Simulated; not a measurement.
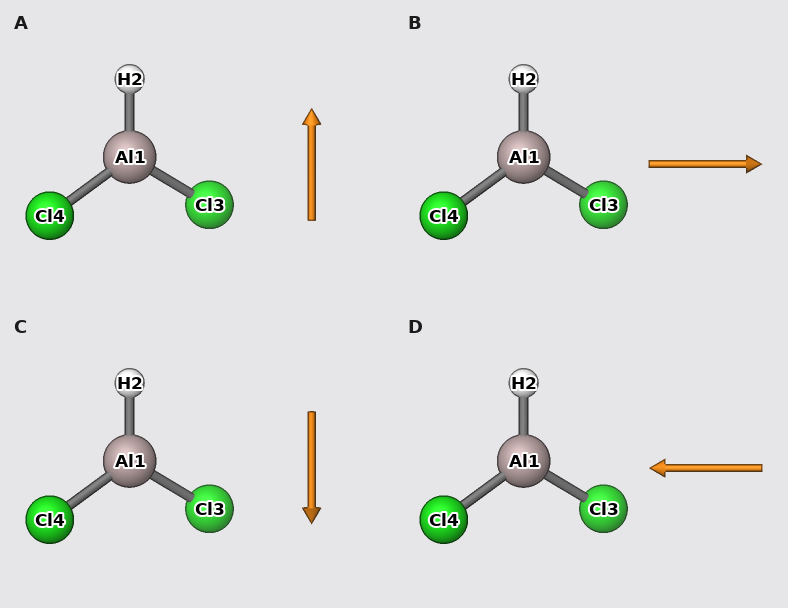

The same molecule four times, each with an arrow. Computed geometry: PBE0-D4/def2-TZVP optimisation. Method: RKS PBE0-D4/def2-TZVP.

**Which arrow points along the dipole moment, from the negative to the positive end?**

A. The dipole moment is 1.02 D; it points from the side of Cl3, Cl4 to the side of H2 (the outermost atoms at the two ends).

The PBE0-D4/def2-TZVP vibrational analysis behind this (4 atoms in its input) took 12 s of wall time on 4 threads of Intel Xeon at 2.5 GHz. The host was shared, and the program was a development build.
